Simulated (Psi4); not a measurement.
**Run report: GaBH3ClO, single-point calculation (part 1 of 2)**

GaBH3ClO, computed with B3LYP/def2-SVP, UKS, dispersion D3(BJ) (Psi4 1.11).

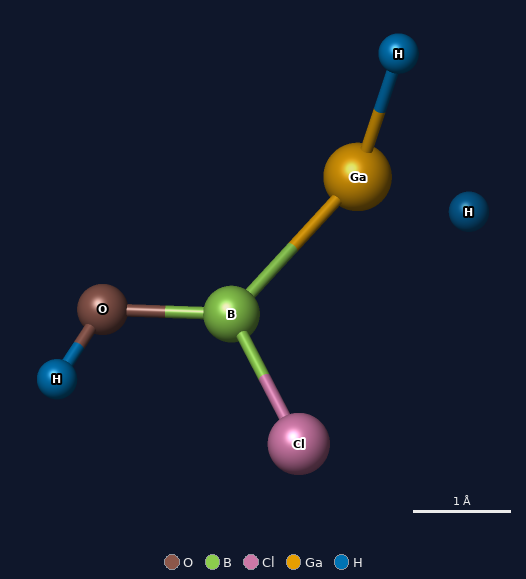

Fig. 1: The input geometry (ball-and-stick view, seen at a tilt). Sticks mark near contacts. Bond lengths as drawn: B–Cl 1.79 Å, B–Ga 2.09 Å, B–O 1.34 Å, Ga–H 1.57 Å and H–O 0.97 Å.

## Key numbers

```csv
quantity,value
outcome,converged
total energy,−2486.510786 hartree
dispersion energy,−0.009851 hartree
basis functions,93
⟨S²⟩,0.253
HOMO,−5.76 eV
LUMO,−2.63 eV
dipole moment,3.54 D
hardware,"1 thread of Intel Xeon (Granite Rapids), 64 GiB of memory available, shared host"
wall time,12 s
peak memory,0.55 GiB
```

## Notes

Further notes kept with the run: spin contaminated. ⟨S²⟩ is 0.25 against 0.00 for a pure state: the solution is spin-contaminated.

## Input file (job.dat)
```
memory 1600 MB

molecule molecule1 {
  O     -0.130552    -1.890129     1.723327
  B      0.683048    -1.325929     0.814127
  Cl     1.613948    -2.397229    -0.274273
  Ga     0.917348     0.745171     0.605427
  H     -0.135952    -2.855329     1.702127
  H     -0.691300     2.232500    -1.186100
  H      2.032948     1.524871     1.392727
  symmetry c1
}

set {
  basis     def2-SVP
  reference uks
  guess_mix true
}

set reference uhf
set stability_analysis follow
set max_attempts 5
energy('scf')
set reference uks
set stability_analysis none
set guess read
set guess_mix false

energy('b3lyp-d3(bj)')
```

Run as:
```bash
psi4 -i job.dat -o job.out -n 1
```

## What the program printed
```
Psi4 1.11 release

   => Loading Basis Set <=

    Name: DEF2-SVP
    Role: ORBITAL
    Keyword: BASIS

         ---------------------------------------------------------
                                   SCF
                              UHF Reference
                        1 Threads,   1525 MiB Core
         ---------------------------------------------------------

  ==> Geometry <==

    Molecular point group: c1
    Full point group: C1

    Geometry (in Angstrom), charge = 0, multiplicity = 1:

       Center              X                  Y                   Z               Mass
    ------------   -----------------  -----------------  -----------------  -----------------
         O           -1.073738175554    -1.319738408724     1.196233182896    15.994914619570
         B           -0.260138175554    -0.755538408724     0.287033182896    11.009305360000
         CL           0.670761824446    -1.826838408724    -0.801366817104    34.968852682000
         GA          -0.025838175554     1.315561591276     0.078333182896    68.925573500000
         H           -1.079138175554    -2.284938408724     1.175033182896     1.007825032230
         H           -1.634486175554     2.802890591276    -1.713193817104     1.007825032230
         H            1.089761824446     2.095261591276     0.865633182896     1.007825032230

  Running in c1 symmetry.

  Rotational constants: A =      0.19406  B =      0.05613  C =      0.04533 [cm^-1]
  Rotational constants: A =   5817.66233  B =   1682.82184  C =   1358.88179 [MHz]
  Nuclear repulsion =  270.328710097930809

  Charge       = 0
  Multiplicity = 1
  Electrons    = 64
  Nalpha       = 32
  Nbeta        = 32

  ==> Algorithm <==

  SCF Algorithm Type is DF.
  DIIS enabled.
  MOM disabled.
  Fractional occupation disabled.
  Guess Type is SAD.
  Energy threshold   = 1.00e-06
  Density threshold  = 1.00e-06
  Integral threshold = 1.00e-12

  ==> Primary Basis <==

  Basis Set: DEF2-SVP
    Blend: DEF2-SVP
    Number of shells: 41
    Number of basis functions: 93
    Number of Cartesian functions: 99
    Spherical Harmonics?: true
    Max angular momentum: 2

   => Loading Basis Set <=

    Name: (DEF2-SVP AUX)
    Role: JKFIT
    Keyword: DF_BASIS_SCF

  ==> Integral Setup <==

  DFHelper Memory: AOs need 0.041 GiB; user supplied 1.118 GiB.
  SCF_SUBTYPE=INCORE selected. In-core MEM_DF algorithm will be used.
  Using in-core AOs.

  ==> MemDFJK: Density-Fitted J/K Matrices <==

    J tasked:                   Yes
    K tasked:                   Yes
    wK tasked:                   No
    Memory [MiB]:              1144
    Algorithm:                 Core
    Schwarz Cutoff:           1E-12
    Mask sparsity (%):       6.6366
    Fitting Condition:        1E-10

   => Auxiliary Basis Set <=

  Basis Set: (DEF2-SVP AUX)
    Blend: DEF2-UNIVERSAL-JKFIT
    Number of shells: 166
    Number of basis functions: 600
    Number of Cartesian functions: 768
    Spherical Harmonics?: true
    Max angular momentum: 5

  Minimum eigenvalue in the overlap matrix is 9.2461080768E-03.
  Reciprocal condition number of the overlap matrix is 2.0817690430E-03.
    Using symmetric orthogonalization.

  ==> Pre-Iterations <==

  SCF Guess: Superposition of Atomic Densities via on-the-fly atomic UHF (no occupation information).

   -------------------------
    Irrep   Nso     Nmo
   -------------------------
     A         93      93
   -------------------------
    Total      93      93
   -------------------------

  ==> Iterations <==

                           Total Energy        Delta E     RMS |[F,P]|

   @DF-UHF iter SAD: -2478.55338846557333   -2.47855e+03   0.00000e+00
  Mixing beta HOMO/LUMO orbitals (32,33)
   @DF-UHF iter   1: -2481.73745966118258   -3.18407e+00   2.46279e-02 ADIIS/DIIS
   @DF-UHF iter   2: -2479.83568117440518    1.90178e+00   4.21604e-02 ADIIS/DIIS
   @DF-UHF iter   3: -2481.58666701994480   -1.75099e+00   2.56706e-02 ADIIS/DIIS
   @DF-UHF iter   4: -2483.49934746910776   -1.91268e+00   1.67261e-03 ADIIS/DIIS
   @DF-UHF iter   5: -2483.52370646403369   -2.43590e-02   5.90672e-04 ADIIS/DIIS
   @DF-UHF iter   6: -2483.52640242442567   -2.69596e-03   2.21580e-04 ADIIS/DIIS
   @DF-UHF iter   7: -2483.52703831056624   -6.35886e-04   8.10953e-05 DIIS
   @DF-UHF iter   8: -2483.52726604570762   -2.27735e-04   7.32396e-05 DIIS
   @DF-UHF iter   9: -2483.52742115082856   -1.55105e-04   8.06913e-05 DIIS
   @DF-UHF iter  10: -2483.52714240742171    2.78743e-04   6.11180e-05 DIIS
   @DF-UHF iter  11: -2483.52699440522974    1.48002e-04   3.43800e-05 DIIS
   @DF-UHF iter  12: -2483.52700421045074   -9.80522e-06   1.52260e-05 DIIS
   @DF-UHF iter  13: -2483.52701159403796   -7.38359e-06   6.23185e-06 DIIS
   @DF-UHF iter  14: -2483.52701291091489   -1.31688e-06   2.52134e-06 DIIS
   @DF-UHF iter  15: -2483.52701303178355   -1.20869e-07   7.18867e-07 DIIS
  Energy and wave function converged.

    Negative totally symmetric eigenvalue detected: -0.101127
    Wavefunction unstable!
    Lowest UHF->UHF stability eigenvalues:
       A -0.101127

    Rotating orbitals by 0.5 * pi / 2 radians along unstable eigenvector.
    Running SCF again with the rotated orbitals.
   @DF-UHF iter  16: -2483.35853022745505   -2.48336e+03   2.48834e-03 ADIIS/DIIS
   @DF-UHF iter  17: -2483.52078938591421   -1.62259e-01   1.22423e-03 ADIIS/DIIS
   @DF-UHF iter  18: -2483.54669663279128   -2.59072e-02   6.53371e-04 ADIIS/DIIS
   @DF-UHF iter  19: -2483.55124700210445   -4.55037e-03   1.91886e-04 ADIIS/DIIS
   @DF-UHF iter  20: -2483.55230866654574   -1.06166e-03   9.73797e-05 DIIS
   @DF-UHF iter  21: -2483.55264139302699   -3.32726e-04   4.62238e-05 DIIS
   @DF-UHF iter  22: -2483.55271643135484   -7.50383e-05   1.75532e-05 DIIS
   @DF-UHF iter  23: -2483.55272541846534   -8.98711e-06   6.37845e-06 DIIS
   @DF-UHF iter  24: -2483.55272665673829   -1.23827e-06   3.67927e-06 DIIS
   @DF-UHF iter  25: -2483.55272719455343   -5.37815e-07   1.79818e-06 DIIS
   @DF-UHF iter  26: -2483.55272733343509   -1.38882e-07   8.07645e-07 DIIS
    Wavefunction stable under totally symmetric rotations.
    Lowest totally symmetric eigenvalue: 0.076155
    Lowest UHF->UHF stability eigenvalues:
       A 0.076155

    Stability analysis over.

  ==> Post-Iterations <==

   @Spin Contamination Metric:   7.509097331E-01
   @S^2 Expected:                0.000000000E+00
   @S^2 Observed:                7.509097331E-01
   @S   Expected:                0.000000000E+00
   @S   Observed:                0.000000000E+00

    Orbital Energies [Eh]
    ---------------------

    Alpha Occupied:

       1A   -378.795009     2A   -104.792719     3A    -48.166132
       4A    -42.507618     5A    -42.504680     6A    -42.504168
       7A    -20.597556     8A    -10.556975     9A     -8.031348
      10A     -8.029274    11A     -8.028990    12A     -7.689849
      13A     -6.403002    14A     -4.501940    15A     -4.494873
      16A     -4.493142    17A     -1.382390    18A     -1.211498
      19A     -1.209105    20A     -1.206889    21A     -1.202839
      22A     -1.199818    23A     -1.103861    24A     -0.784873
      25A     -0.655893    26A     -0.599168    27A     -0.576630
      28A     -0.525190    29A     -0.474595    30A     -0.472109
      31A     -0.459952    32A     -0.387129

    Alpha Virtual:

      33A      0.046777    34A      0.049584    35A      0.127269
      36A      0.164259    37A      0.183622    38A      0.218633
      39A      0.258681    40A      0.302873    41A      0.321195
      42A      0.398646    43A      0.443689    44A      0.450022
      45A      0.490146    46A      0.517238    47A      0.529301
      48A      0.549900    49A      0.572927    50A      0.635277
      51A      0.642273    52A      0.673423    53A      0.733451
      54A      0.794897    55A      0.838084    56A      0.853881
      57A      0.930593    58A      0.998065    59A      1.026447
      60A      1.037258    61A      1.046753    62A      1.082276
      63A      1.164958    64A      1.185602    65A      1.304982
      66A      1.317386    67A      1.379610    68A      1.408626
      69A      1.478690    70A      1.502147    71A      1.582501
      72A      1.638677    73A      1.645042    74A      1.661569
      75A      1.707172    76A      1.744493    77A      1.803202
      78A      1.838229    79A      1.898410    80A      1.968021
      81A      2.044598    82A      2.097651    83A      2.378238
      84A      2.465189    85A      2.476473    86A      2.540425
      87A      2.576049    88A      2.768530    89A      3.207771
      90A      3.334143    91A      3.406256    92A      3.699568
      93A      4.078919

    Beta Occupied:

       1A   -378.796520     2A   -104.792827     3A    -48.166637
       4A    -42.507419     5A    -42.506333     6A    -42.504088
       7A    -20.597824     8A    -10.557095     9A     -8.031615
      10A     -8.029440    11A     -8.029083    12A     -7.692957
      13A     -6.406003    14A     -4.502595    15A     -4.499544
      16A     -4.493996    17A     -1.383229    18A     -1.213050
      19A     -1.210779    20A     -1.206698    21A     -1.203783
      22A     -1.200768    23A     -1.104909    24A     -0.787826
      25A     -0.656924    26A     -0.617735    27A     -0.578499
      28A     -0.544028    29A     -0.475732    30A     -0.473796
      31A     -0.403811    32A     -0.292033

    Beta Virtual:

      33A      0.028123    34A      0.079373    35A      0.119480
      36A      0.150794    37A      0.179258    38A      0.209430
      39A      0.254558    40A      0.297140    41A      0.314398
      42A      0.396715    43A      0.404935    44A      0.438176
      45A      0.486281    46A      0.488899    47A      0.497572
      48A      0.532229    49A      0.565257    50A      0.623974
      51A      0.633168    52A      0.728366    53A      0.785848
      54A      0.818554    55A      0.832256    56A      0.847594
      57A      0.928665    58A      0.992701    59A      1.025717
      60A      1.035973    61A      1.043644    62A      1.077728
      63A      1.163964    64A      1.184667    65A      1.303936
      66A      1.316257    67A      1.373604    68A      1.405726
      69A      1.476336    70A      1.499799    71A      1.582574
      72A      1.647384    73A      1.743305    74A      1.750305
      75A      1.766851    76A      1.796696    77A      1.802358
      78A      1.832028    79A      1.895658    80A      1.965691
      81A      2.040653    82A      2.092840    83A      2.368475
      84A      2.456537    85A      2.470996    86A      2.539797
      87A      2.568780    88A      2.761583    89A      3.207096
      90A      3.333598    91A      3.405495    92A      3.699093
      93A      4.078628

    Final Occupation by Irrep:
              A
    DOCC [    32 ]
    SOCC [     0 ]
    NA   [    32 ]
    NB   [    32 ]

  @DF-UHF Final Energy: -2483.55272733343509

   => Energetics <=

    Nuclear Repulsion Energy =            270.3287100979308093
    One-Electron Energy =               -3996.7460923434023243
    Two-Electron Energy =                1242.8646549120367126
    Total Energy =                      -2483.5527273334346319

  UHF NO Occupations:
  HONO-2 :   30  A 1.9996720
  HONO-1 :   31  A 1.9960360
  HONO-0 :   32  A 1.5079582
  LUNO+0 :   33  A 0.4920418
  LUNO+1 :   34  A 0.0039640
  LUNO+2 :   35  A 0.0003280
  LUNO+3 :   36  A 0.0000668

Computation Completed

Properties will be evaluated at   0.000000,   0.000000,   0.000000 [a0]

Properties computed using the SCF density matrix

 Multipole Moments:

 ------------------------------------------------------------------------------------
     Multipole            Electronic (a.u.)      Nuclear  (a.u.)        Total (a.u.)
 ------------------------------------------------------------------------------------

 L = 1.  Multiply by 2.5417464519 to convert [e a0] to [Debye]
 Dipole X            :          1.6431763           -1.7243585           -0.0811822
 Dipole Y            :          3.1628757           -3.7723264           -0.6094507
 Dipole Z            :          0.1232611            0.2600201            0.3832812
 Magnitude           :                                                    0.7245172
```
